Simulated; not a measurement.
# Pt: which structure wins at one pressure, part 4 of 4

Which of fcc, bcc, hcp, diamond, omega, beta tin has the lowest enthalpy for Pt at one common pressure? The runs shown use LAPW. Companion runs by PAW are cited.

DFT PBE; a cell built from a prototype (fcc type), not taken from measurement.

### Step 5. Diamond relaxed under pressure, LAPW

The input, input.yaml:

```yaml
crystal:
  lattice:
    - [0.0, 2.3098266922, 2.3098266922]
    - [2.3098266922, 0.0, 2.3098266922]
    - [2.3098266922, 2.3098266922, 0.0]
  atoms:
    - { symbol: Pt, position: [-0.125, -0.125, -0.125] }
    - { symbol: Pt, position: [0.125, 0.125, 0.125] }
kpoints:
  mp_grid: { grid: [14, 14, 14] }
scf:
  occupations: { method: fermi_dirac, width: 0.08 }
hamiltonian:
  xc: pbe
  pseudopotentials: { kind: all_electron, lapw: { basis_error: 0.0005 } }
output:
  forces: true
  stress: true
  eigenvalues: true
relax:
  f_tol: 0.005
  max_steps: 12
  cell: { p_target: 420.0, stress_tol: 0.21 }
```

The run is started by

```bash
dft run input.yaml --threads 1 --pin off --max-ram 3584MiB --backend cpu --events-out ev --progress --plain --runs-dir out
```

The log of the run:

```text
The last accepted step is kept in <dir> (removed where the run ends without a failure and the disk answers)
LAPW: plane waves up to 13.631 Å⁻¹, error target 5.0e-4 eV per atom; small_component_spin mean_spin; Pt in spheres of 0.970 Å, 50 of its electrons in bands, Dirac shells []
Engine: dft
Pseudopotentials: kind: all_electron
Pseudopotential: Pt, LAPW, valence charge 50, Koelling and Harmon's equation, gaussian nucleus
Functional definition: PBE
  parameter kappa = 0.804
  parameter beta = 0.06672455060314922
  exchange = pbe_x(kappa = kappa, mu = beta*pi^2/3)
  correlation = pbe_c(beta = beta)
Crystal: 2 atoms, lattice volume = 24.647 Å³
Basis set: ecut = 707.9094939054872 eV, 1067 PW (Γ), exchange–correlation at level 2
Bands: 60, of which v1, the nominal top of the filled ones, is band 50 counted from 1 (49 counted from 0)
Symmetry: 48 space group operations
Space group: Fd-3m (ITA 227), of the structure as read, at distance tolerance 2.9e-5 Å
k-points: 104 of 2744
Non-local potential: Pt, projectors of the file, none
Initial density: superposition of atomic densities (chi_scale 0.1, normalization cell)
Initial wavefunctions: plane waves of lowest kinetic energy (no species holds an atomic orbital)
Functional: x = pbe(κ = 0.804, μ = 0.2195149727645171), c = pbe(β = 0.06672455060314922)
iter 1 solved again at ethr=5.41e-4 eV; its pass at ethr=1.00e-1 eV (dr2=5.41e-1 eV) is discarded
SCF iter   1: F=—  HF=-1001896.594040 eV  |F-HF|=—  |Δ(HF+E_count)|=         —  Δρ=5.70e-2  dr2=5.41e-1  ethr=5.41e-4  ⟨swp⟩=2.0  Hψ=39534  notcnv=0
preconditioner: auto → LDOS  [metal: Δε(μ)=0.032 eV  Ē_g=20.461 eV  σ=0.080 eV  W_gap=0.10  n_scr=14 (ndim 8)  ℏωp=33.4 eV  f_vac=0.161  D(μ)=1.19/eV (n_scr^D=14)  β→1.0]
iter 2 solved again at ethr=1.06e-6 eV; its pass at ethr=5.41e-4 eV (dr2=1.06e-3 eV) is discarded
SCF iter   2: F=—  HF=-1001896.401993 eV  |F-HF|=—  |Δ(HF+E_count)|=   1.92e-1  Δρ=4.67e-3  dr2=1.06e-3  ethr=1.06e-6  ⟨swp⟩=2.4  Hψ=31736  notcnv=0
SCF iter   3: F=—  HF=-1001896.408546 eV  |F-HF|=—  |Δ(HF+E_count)|=         —  Δρ=1.43e-3  dr2=3.50e-4  ethr=1.06e-6  ⟨swp⟩=3.0  Hψ=19437  notcnv=0
the basis was enlarged: its passes take 373.8 KiB over the memory plan, 1 of 1 planned eigensolver slots
SCF iter   4: F=—  HF=-1001896.401941 eV  |F-HF|=—  |Δ(HF+E_count)|=   6.60e-3  Δρ=6.15e-4  dr2=2.37e-5  ethr=3.50e-7  ⟨swp⟩=3.0  Hψ=18187  notcnv=0
SCF iter   5: F=—  HF=-1001896.401955 eV  |F-HF|=—  |Δ(HF+E_count)|=   1.37e-5  Δρ=1.21e-4  dr2=8.48e-7  ethr=2.37e-8  ⟨swp⟩=3.0  Hψ=19037  notcnv=0
SCF iter   6: F=-1001896.401959 eV  HF=-1001896.401959 eV  |F-HF|=1.90e-8  |Δ(HF+E_count)|=   4.02e-6  Δρ=9.93e-6  dr2=7.02e-9  ethr=8.48e-10  ⟨swp⟩=3.0  Hψ=19062  notcnv=0
SCF 1 converged in 6 iterations: F = -1001896.401959 eV  dr2 = 7.02e-9
relax step   1: F+E_penalty+E_count = -1001896.40195900 eV  Δ(F+E_penalty+E_count) = +0.000e0 eV  max|allowed force component| = 3.701e-17 eV/Å  Δτ_max = 0.0000 Å  P = +419.587 GPa  Ω = 24.647 Å³  (6 SCF iters, accepted)
Crystal: 2 atoms, lattice volume = 24.608 Å³
Basis set: ecut = 708.6646006052462 eV, 1067 PW (Γ), exchange–correlation at level 2
Initial density: handed on by an earlier stage of this run
Initial wavefunctions: those handed on with the density
iter 1 solved again at ethr=2.15e-9 eV; its pass at ethr=1.00e-1 eV (dr2=2.15e-6 eV) is discarded
SCF iter   1: F=—  HF=-1001896.298508 eV  |F-HF|=—  |Δ(HF+E_count)|=         —  Δρ=1.51e-4  dr2=3.13e-6  ethr=2.15e-9  ⟨swp⟩=5.0  Hψ=32584  notcnv=0
preconditioner: auto → LDOS  [metal: Δε(μ)=0.050 eV  Ē_g=20.750 eV  σ=0.080 eV  W_gap=0.15  n_scr=14 (ndim 8)  ℏωp=33.5 eV  f_vac=0.138  D(μ)=1.25/eV (n_scr^D=14)  β→1.0]
iter 2 solved again at ethr=6.46e-11 eV; its pass at ethr=2.15e-9 eV (dr2=6.46e-8 eV) is discarded
SCF iter   2: F=—  HF=-1001896.298504 eV  |F-HF|=—  |Δ(HF+E_count)|=   3.57e-6  Δρ=2.27e-5  dr2=6.46e-8  ethr=6.46e-11  ⟨swp⟩=2.0  Hψ=30840  notcnv=0
SCF iter   3: F=—  HF=-1001896.298504 eV  |F-HF|=—  |Δ(HF+E_count)|=   2.40e-7  Δρ=8.44e-6  dr2=7.56e-9  ethr=6.46e-11  ⟨swp⟩=3.0  Hψ=19060  notcnv=0
SCF iter   4: F=-1001896.298504 eV  HF=-1001896.298504 eV  |F-HF|=1.07e-8  |Δ(HF+E_count)|=   1.47e-7  Δρ=3.78e-6  dr2=1.26e-9  ethr=2.52e-11 (applied; sched 7.56e-12)  ⟨swp⟩=2.0  Hψ=17954  notcnv=0
SCF 2 converged in 4 iterations: F = -1001896.298504 eV  dr2 = 1.26e-9
relax step   2: F+E_penalty+E_count = -1001896.29850370 eV  Δ(F+E_penalty+E_count) = +1.035e-1 eV  max|allowed force component| = 4.626e-16 eV/Å  Δτ_max = 0.0000 Å  P = +422.163 GPa  Ω = 24.608 Å³  (4 SCF iters, rejected (line search))
Crystal: 2 atoms, lattice volume = 24.641 Å³
Basis set: ecut = 708.0306259478348 eV, 1067 PW (Γ), exchange–correlation at level 2
iter 1 solved again at ethr=1.48e-9 eV; its pass at ethr=1.00e-1 eV (dr2=1.48e-6 eV) is discarded
SCF iter   1: F=—  HF=-1001896.385390 eV  |F-HF|=—  |Δ(HF+E_count)|=         —  Δρ=1.27e-4  dr2=2.17e-6  ethr=1.48e-9  ⟨swp⟩=5.0  Hψ=32582  notcnv=0
preconditioner: auto → LDOS  [metal: Δε(μ)=0.052 eV  Ē_g=20.729 eV  σ=0.080 eV  W_gap=0.16  n_scr=14 (ndim 8)  ℏωp=33.5 eV  f_vac=0.141  D(μ)=1.25/eV (n_scr^D=14)  β→1.0]
iter 2 solved again at ethr=4.23e-11 eV; its pass at ethr=1.48e-9 eV (dr2=4.23e-8 eV) is discarded
SCF iter   2: F=—  HF=-1001896.385387 eV  |F-HF|=—  |Δ(HF+E_count)|=   2.50e-6  Δρ=1.88e-5  dr2=4.23e-8  ethr=4.23e-11  ⟨swp⟩=2.0  Hψ=30786  notcnv=0
SCF iter   3: F=—  HF=-1001896.385387 eV  |F-HF|=—  |Δ(HF+E_count)|=   7.88e-8  Δρ=6.75e-6  dr2=4.90e-9  ethr=4.23e-11  ⟨swp⟩=3.0  Hψ=19062  notcnv=0
SCF iter   4: F=-1001896.385387 eV  HF=-1001896.385387 eV  |F-HF|=4.42e-9  |Δ(HF+E_count)|=   9.72e-8  Δρ=3.05e-6  dr2=8.30e-10  ethr=2.52e-11 (applied; sched 4.90e-12)  ⟨swp⟩=2.0  Hψ=17955  notcnv=0
SCF 3 converged in 4 iterations: F = -1001896.385387 eV  dr2 = 8.30e-10
relax step   3: F+E_penalty+E_count = -1001896.38538708 eV  Δ(F+E_penalty+E_count) = +1.657e-2 eV  max|allowed force component| = 1.110e-16 eV/Å  Δτ_max = 0.0000 Å  P = +420.000 GPa  Ω = 24.641 Å³  (4 SCF iters, accepted)
iter 1 solved again at ethr=1.00e-12 eV; its pass at ethr=1.00e-1 eV (dr2=8.07e-10 eV) is discarded
SCF iter   1: F=—  HF=-1001896.385387 eV  |F-HF|=—  |Δ(HF+E_count)|=         —  Δρ=3.00e-6  dr2=8.07e-10  ethr=2.07e-11 (applied; sched 1.00e-12)  ⟨swp⟩=3.0  Hψ=28957  notcnv=0
preconditioner: auto → LDOS  [metal: Δε(μ)=0.053 eV  Ē_g=20.730 eV  σ=0.080 eV  W_gap=0.16  n_scr=14 (ndim 8)  ℏωp=33.5 eV  f_vac=0.141  D(μ)=1.26/eV (n_scr^D=14)  β→1.0]
SCF iter   2: F=-1001896.385387 eV  HF=-1001896.385387 eV  |F-HF|=7.45e-9  |Δ(HF+E_count)|=  4.66e-10  Δρ=5.68e-7  dr2=5.84e-11  ethr=2.52e-11 (applied; sched 1.00e-12)  ⟨swp⟩=2.0  Hψ=17955  notcnv=0
SCF 4 converged in 2 iterations: F = -1001896.385387 eV  dr2 = 5.84e-11
relax step   4: F+E_penalty+E_count = -1001896.38538708 eV  Δ(F+E_penalty+E_count) = +2.095e-9 eV  max|allowed force component| = 1.295e-16 eV/Å  Δτ_max = 0.0000 Å  P = +419.999 GPa  Ω = 24.641 Å³  stress off target by 7.25e-4 GPa  SCF on the basis re-selected at this cell (its energy is not comparable with the rows above)  (2 SCF iters)
basis re-selected at this cell: Δ(F+E_penalty+E_count) = +2.095e-9 eV, ΔP = -0.001 GPa vs the last step (what re-selecting the basis moved, after the strain that the cell walked since its last selection, with what the two solves' SCF thresholds leave and, on support functions, any second-order correction that the steps lacked; it is no measure of the basis error at this ecutwfc). This SCF's stress stands 7.25e-4 GPa from its target on what of the cell is left free (relax.cell.stress_tol is 2.10e-1 GPa) and its largest allowed force component is 1.30e-16 eV/Å (relax.f_tol is 5.00e-3 eV/Å): within both
SCF converged after 2 iterations
Free energy (F): -1001896.385387 eV
Harris-Foulkes:  -1001896.385387 eV  (|F-HF|=7.45e-9)
Internal energy: -1001896.358773 eV  (E = F + TS)
E sigma→0 (E₀):  -1001896.372080 eV
Entropy (-TS):   -0.026614 eV (-13.307 meV/atom)
Fermi energy:    38.625369 eV
--- Per-component energies (eV) ---
  E_band       = -14452.536723
  E_kinetic    = 1137963.408872
  E_xc         = -19409.623506
  E_electrostatic = -2120450.144139  (all electrons and nuclei)
  E_smearing   = -0.026614  (= −TS)
  E_closure    = 0.000000  (closes the sum)
  E_atoms      = -1001902.435662  (free atoms, spherical and without spin; not in F)
  Σ components = -1001896.385387   (vs F -1001896.385387, Δ=0.00e0)
  Basis errors (estimates in eV, not in F): energy 2.0e-4 per atom: plane waves 1.9e-4 (1.1e-4 summed), levels above the bands 3.3e-117, relativity 9.9e-8, radial functions 1.3e-5, core shells 9.7e-11; eigenvalues (radial functions only) 2.8e-7; not estimated: angular momenta, meshes, grids; target (lapw.basis_error) 5.0e-4; muffin-tin radii Pt 0.970 Å
--- Forces (eV/Å), atoms counted from 1 ---
  atom   1  Pt    -0.00000000    -0.00000000     0.00000000
  atom   2  Pt     0.00000000     0.00000000    -0.00000000
  max |Σ_I F_I| component: 6.48e-17 eV/Å
--- Stress (GPa, compression-positive) ---
      419.999275      -0.000000      -0.000000
       -0.000000     419.999275       0.000000
       -0.000000       0.000000     419.999275
  P = ⅓ Tr σ = 419.9993 GPa (4199.993 kbar)
--- Band table (eV; the first three rows and the last of 104) ---
  k-point 0: bands = ["-655.2338", "-655.2338", "-480.0751", "-480.0751", "-480.0751", "-480.0751", "-480.0751", "-480.0751", "-267.3929", "-267.3929", "-267.3929", "-267.3922", "-267.3922", "-267.3922", "-267.3803", "-267.3803", "-267.3800", "-267.3800", "-63.9509", "-62.6299", "-31.2766", "-31.2301", "-31.2301", "-31.2301", "-31.2090", "-31.2090", "-31.2090", "-31.1696", "-31.1696", "-31.1696", "-31.1615", "-31.1615", "-31.1615", "-31.1493", "-19.2261", "-19.2261", "-19.2261", "-16.6429", "-16.6429", "-16.6429", "25.0849", "26.9972", "26.9972", "28.9022", "28.9022", "28.9022", "34.0360", "34.0360", "34.0360", "39.0515", "39.0515", "49.8837", "50.9319", "50.9319", "50.9319", "51.5537", "58.3937", "58.3937", "58.3937", "59.7490"]
  k-point 1: bands = ["-655.2338", "-655.2338", "-480.0751", "-480.0751", "-480.0751", "-480.0751", "-480.0751", "-480.0751", "-267.3929", "-267.3929", "-267.3929", "-267.3922", "-267.3922", "-267.3922", "-267.3803", "-267.3803", "-267.3800", "-267.3800", "-63.9391", "-62.6429", "-31.2759", "-31.2301", "-31.2298", "-31.2298", "-31.2095", "-31.2085", "-31.2085", "-31.1710", "-31.1710", "-31.1696", "-31.1615", "-31.1610", "-31.1610", "-31.1497", "-19.2422", "-19.2422", "-19.2236", "-16.6429", "-16.6241", "-16.6241", "25.2418", "26.9293", "26.9293", "28.8656", "29.0300", "29.0300", "33.8281", "33.9888", "33.9888", "39.0333", "39.0333", "49.1368", "51.0057", "51.0057", "51.7528", "52.1105", "56.2021", "57.5221", "57.5221", "60.2129"]
  k-point 2: bands = ["-655.2338", "-655.2338", "-480.0751", "-480.0751", "-480.0751", "-480.0751", "-480.0751", "-480.0751", "-267.3929", "-267.3929", "-267.3929", "-267.3922", "-267.3922", "-267.3922", "-267.3803", "-267.3803", "-267.3800", "-267.3800", "-63.9045", "-62.6805", "-31.2741", "-31.2300", "-31.2288", "-31.2288", "-31.2108", "-31.2072", "-31.2072", "-31.1740", "-31.1740", "-31.1695", "-31.1616", "-31.1604", "-31.1604", "-31.1511", "-19.2861", "-19.2861", "-19.2170", "-16.6422", "-16.5725", "-16.5725", "25.6868", "26.8068", "26.8068", "28.7717", "29.2891", "29.2891", "33.3041", "33.9040", "33.9040", "38.9703", "38.9703", "48.3872", "51.2292", "51.2292", "51.5754", "53.4419", "54.8181", "56.1452", "56.1452", "60.5876"]
  k-point 103: bands = ["-655.2338", "-655.2338", "-480.0751", "-480.0751", "-480.0751", "-480.0751", "-480.0750", "-480.0750", "-267.3930", "-267.3930", "-267.3926", "-267.3926", "-267.3921", "-267.3921", "-267.3801", "-267.3801", "-267.3801", "-267.3801", "-63.3052", "-63.3052", "-31.2431", "-31.2431", "-31.2152", "-31.2152", "-31.2141", "-31.2141", "-31.1936", "-31.1936", "-31.1836", "-31.1836", "-31.1649", "-31.1649", "-31.1575", "-31.1575", "-19.8179", "-19.8179", "-17.9147", "-17.9147", "-15.9582", "-15.9582", "25.7196", "25.7196", "28.9711", "28.9711", "31.3631", "31.3631", "32.0537", "32.0537", "39.1498", "39.1498", "39.9672", "39.9672", "41.1319", "41.1319", "55.0766", "55.0766", "57.7413", "57.7413", "61.2224", "61.2224"]
--- Relaxed structure (3 steps of the walk, 2 accepted, 1 SCFs on fresh bases) ---
  F+E_penalty+E_count = -1001896.38538708 eV   max|allowed force component| = 1.295e-16 eV/Å   (the final SCF, on the basis selected at the relaxed cell)
  cell:  # Å, volume = 24.6409 Å³
    - [-3.0572232197373535e-34, 2.30962909764514, 2.30962909764514]
    - [2.30962909764514, -5.095372032895589e-34, 2.30962909764514]
    - [2.30962909764514, 2.30962909764514, 2.0381488131582358e-34]
  atoms:
    - { symbol: Pt, position: [-0.125, -0.125, -0.125] }
    - { symbol: Pt, position: [0.125, 0.125, 0.125] }
```

Run time: 3.4 min. Hardware: 1 thread of Intel Xeon Platinum 8488C (Sapphire Rapids), shared host; peak memory 1 GiB.

The steps of the relaxation:

| step | energy from step 1 (eV/cell) | largest force component (eV/Å) | pressure (GPa) | volume (Å³) |
| --- | --- | --- | --- | --- |
| 1 | 0.0000 | 0.0000 | 419.59 | 24.65 |
| 2x | 0.1035 | 0.0000 | 422.16 | 24.61 |
| 3 | 0.0166 | 0.0000 | 420.00 | 24.64 |
| 4 | 0.0166 | 0.0000 | 420.00 | 24.64 |

Step 1 is the start. Step 4 repeats the geometry before on a plane-wave basis chosen anew for that cell, so the energy can jump there without any move; the table keeps such jumps. 1 step was tried and not accepted (marked x).

| input's cell | before | after | change |
| --- | --- | --- | --- |
| a (Å) | 3.267 | 3.266 | -0.0 % |
| b (Å) | 3.267 | 3.266 | -0.0 % |
| c (Å) | 3.267 | 3.266 | -0.0 % |
| volume (Å³/atom) | 12.32 | 12.32 | -0.0 % |

In short: pressure 420.00 GPa; no gap.

### Step 6. Omega relaxed under pressure, LAPW

The input, input.yaml:

```yaml
crystal:
  lattice:
    - [3.844782349, 0.0, 0.0]
    - [-1.9223911745, 3.3296791863, 0.0]
    - [0.0, 0.0, 2.2873894791]
  atoms:
    - { symbol: Pt, position: [0.0, 0.0, 0.0] }
    - { symbol: Pt, position: [0.3333333333, 0.6666666667, 0.5] }
    - { symbol: Pt, position: [0.6666666667, 0.3333333333, 0.5] }
kpoints:
  mp_grid: { grid: [10, 10, 13] }
scf:
  occupations: { method: fermi_dirac, width: 0.08 }
hamiltonian:
  xc: pbe
  pseudopotentials: { kind: all_electron, lapw: { basis_error: 0.0005 } }
output:
  forces: true
  stress: true
  eigenvalues: true
relax:
  f_tol: 0.005
  max_steps: 12
  cell: { p_target: 420.0, stress_tol: 0.21 }
```

The run is started by

```bash
dft run input.yaml --threads 1 --pin off --max-ram 3584MiB --backend cpu --events-out ev --progress --plain --runs-dir out
```

The log of the run (excerpt; [...] marks lines left out):

```text
[...]
LAPW: plane waves up to 11.912 Å⁻¹, error target 5.0e-4 eV per atom; small_component_spin mean_spin; Pt in spheres of 1.077 Å, 50 of its electrons in bands, Dirac shells []
[...]
Pseudopotentials: kind: all_electron
Pseudopotential: Pt, LAPW, valence charge 50, Koelling and Harmon's equation, gaussian nucleus
Functional definition: PBE
[...]
Crystal: 3 atoms, lattice volume = 29.283 Å³
[...]
SCF converged after 2 iterations
Free energy (F): -1502856.522952 eV
[...]
E sigma→0 (E₀):  -1502856.490688 eV
Entropy (-TS):   -0.064528 eV (-21.509 meV/atom)
Fermi energy:    48.652394 eV
[...]
--- Forces (eV/Å), atoms counted from 1 ---
  atom   1  Pt    -0.00000000     0.00000000     0.00000000
```

### Step 7. More of the same log: omega relaxed under pressure, LAPW

Output, continued (excerpt; [...] marks lines left out):

```text
  atom   2  Pt     0.00000000    -0.00000000     0.00000000
  atom   3  Pt    -0.00000000     0.00000000     0.00000000
[...]
--- Stress (GPa, compression-positive) ---
      419.992302      -0.000000       0.000000
       -0.000000     419.992302       0.000000
        0.000000       0.000000     420.030135
  P = ⅓ Tr σ = 420.0049 GPa (4200.049 kbar)
--- Band table (eV; the first three rows and the last of 98) ---
[...]
  cell:  # Å, volume = 29.2724 Å³
    - [3.8442066781267, 0.0, 0.0]
    - [-1.92210333906335, 3.329180640655511, 0.0]
    - [0.0, 0.0, 2.287253434043768]
  atoms:
    - { symbol: Pt, position: [2.1119126142064598e-35, -2.0083786987358194e-37, 0.0] }
    - { symbol: Pt, position: [0.3333333333333333, 0.6666666666666666, 0.5] }
    - { symbol: Pt, position: [0.6666666666666666, 0.3333333333333333, 0.5] }
```

Wall time 5 min (1 thread of Intel Xeon Platinum 8488C (Sapphire Rapids), shared host); peak memory 1.2 GiB.

The steps of the relaxation:

```csv
step,energy from step 1 (eV/cell),largest force component (eV/Å),pressure (GPa),volume (Å³)
1,0.0000,0.0000,419.33,29.28
2x,0.0899,0.0000,421.53,29.25
3,0.0275,0.0000,420.01,29.27
4,0.0275,0.0000,420.00,29.27
```

Step 1 is the start. Step 4 repeats the geometry before on a plane-wave basis chosen anew for that cell, so the energy can jump there without any move; the table keeps such jumps. 1 step was tried and not accepted (marked x).

| input's cell | before | after | change |
| --- | --- | --- | --- |
| a (Å) | 3.845 | 3.844 | -0.0 % |
| b (Å) | 3.845 | 3.844 | -0.0 % |
| c (Å) | 2.287 | 2.287 | -0.0 % |
| volume (Å³/atom) | 9.76 | 9.76 | -0.0 % |

In short: pressure 420.00 GPa; no gap.

### Step 8. Side by side

The PAW rows are taken from companion runs at the same settings.

Enthalpy per atom, H = F + pV at p = 420 GPa, from each method's lowest phase:

| method | start | space group, start → end | volume (Å³/atom) | pressure (GPa) | enthalpy (meV/atom) |
| --- | --- | --- | --- | --- | --- |
| LAPW | fcc | Fm-3m → Fm-3m | 9.656 | 420.0 | 0.0 |
| LAPW | bcc | Im-3m → Im-3m | 9.663 | 420.0 | 226.5 |
| LAPW | hcp | P6_3/mmc → P6_3/mmc | 9.673 | 420.0 | 153.0 |
| LAPW | diamond | Fd-3m → Fd-3m | 12.320 | 420.0 | 11290.3 |
| LAPW | omega | P6/mmm → P6/mmm | 9.757 | 420.0 | 589.9 |
| PAW | fcc | Fm-3m → Fm-3m | 9.659 | 420.0 | 0.0 |
| PAW | bcc | Im-3m → Im-3m | 9.666 | 420.0 | 224.4 |
| PAW | hcp | P6_3/mmc → P6_3/mmc | 9.677 | 420.0 | 152.8 |
| PAW | diamond | Fd-3m → Fd-3m | 12.324 | 420.1 | 11279.0 |
| PAW | beta tin | I4_1/amd → I4_1/amd | 10.141 | 419.9 | 2189.7 |
| PAW | omega | P6/mmm → P6/mmm | 9.761 | 420.0 | 588.1 |

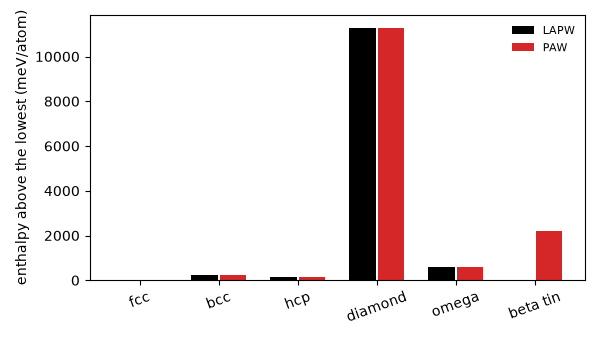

Enthalpy of each start above the lowest.

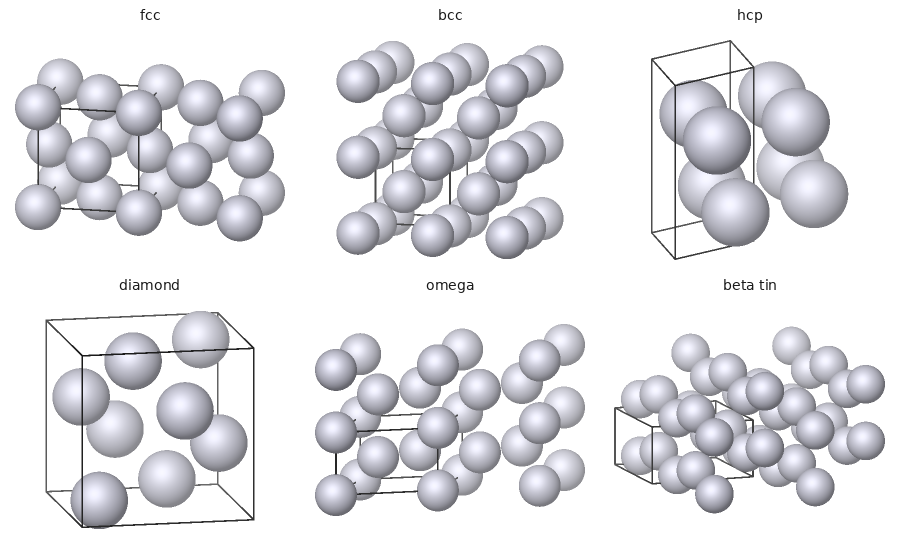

The relaxed phases, each at its own scale.

### Step 9. Results

The summary covers parts 1 to 4.

| quantity | value |
| --- | --- |
| pressure | 420 GPa |
| lowest (LAPW) | fcc, 153.0 meV/atom under hcp |
| lowest (PAW) | fcc, 152.8 meV/atom under hcp |

What this shows: By LAPW the order is fcc < hcp < bcc < omega < diamond. By PAW the order is fcc < hcp < bcc < omega < beta tin < diamond. Only these structures were tried, with electrons smeared by 0.08 eV and without vibrations, so the true ground state may be another. The k meshes differ between phases and weren't tested, which can move differences by some meV. Spin-orbit coupling is left out, though the cell holds Pt; in elements this heavy it can shift bands and gaps by tenths of an eV.
